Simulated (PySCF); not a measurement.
# CHF₃OSi: what the fields show

The calculation's input:

```
{"job": {"kind": "nmr", "xc": "PBE0", "basis": "pcSseg-2"}, "charge": 0, "multiplicity": 1}
C      1.782600     0.817543     0.303220
O      0.921746    -0.152721     0.547443
Si    -0.624499    -0.472839     0.009354
F     -0.633014    -1.893275    -0.694556
F     -1.085627     0.645919    -1.021930
F     -1.596203    -0.489111     1.261463
H      1.265821     1.510507    -0.427761
```

Command:

```sh
OMP_NUM_THREADS=1 python cluster_run.py task.json out
```

Geometry: PBE0-D3(BJ)/def2-SVP.

All numbers below come from PySCF 2.14.0, PBE0/pcSseg-2, SCF density, gas phase, non-relativistic.

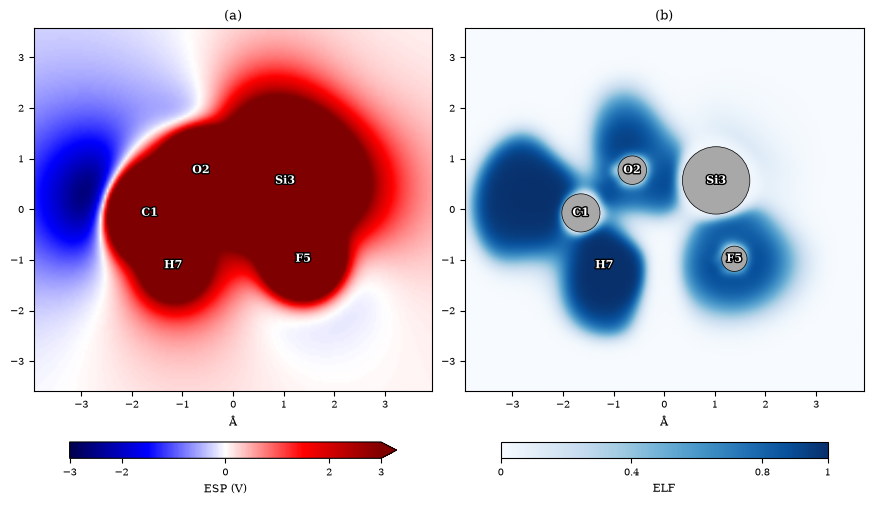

Figure 1. (a) electrostatic potential; (b) electron localisation function on the plane of atoms C1, O2 and Si3. Grey discs cover the atomic cores in the ELF map.

> What do the fields say about this system?

The section cuts through C, O, Si, F and H sites. C–O (1.32 Å): the ELF peaks at about 0.85 between the atoms, as expected for a shared but strongly polarised pair. Si–F (1.59 Å): the ELF peaks at about 0.85 in the valence shell of F, 0.6 Å from its nucleus, and is about 0.55 at the midpoint. Si–O (1.67 Å): the ELF peaks at about 0.90 between the atoms, as expected for a shared but strongly polarised pair. C–H (1.13 Å): the ELF climbs to about 1 towards the hydrogen, as it does in any bond to H: a covalent bond by its length. The ELF also peaks beside F5, C1 and O2, away from the bonds: lone-pair regions. In this plane, outside the dense part of the molecule, the potential is most negative (−2.6 V) near C1.

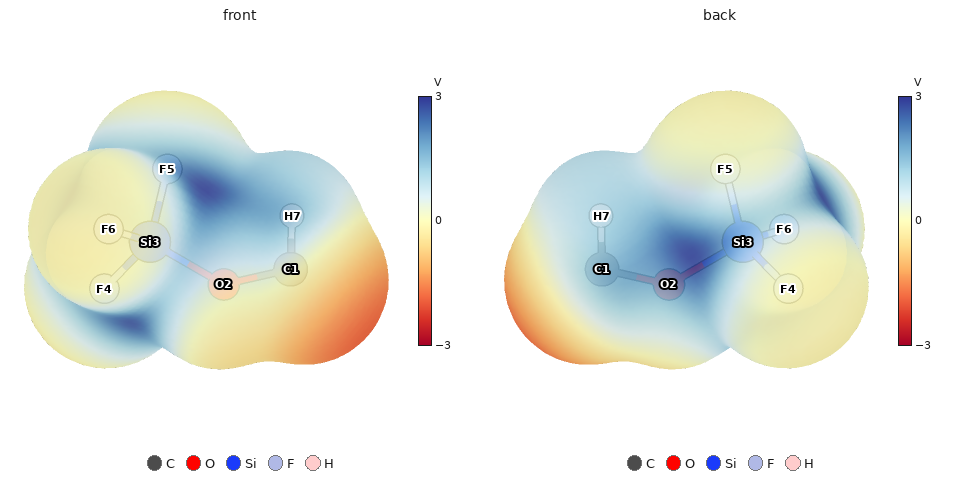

Figure 2. The molecular electrostatic potential painted on the density surface at 0.002 e/bohr³, seen from the front and from behind; red is negative and blue positive.

> Describe the electrostatic potential map.

The most negative region (about −1.8 V) lies over C1, the most positive (about +2.8 V) over Si3.

> What dipole moment does the calculation give?

Its dipole moment is 1.80 D.

Run time: the PBE0/pcSseg-2 NMR shielding run behind this (7 atoms in its input) took 26 s of wall time on one thread of Arm Neoverse V1, with a peak memory of 0.97 GiB. The host was shared with other jobs.
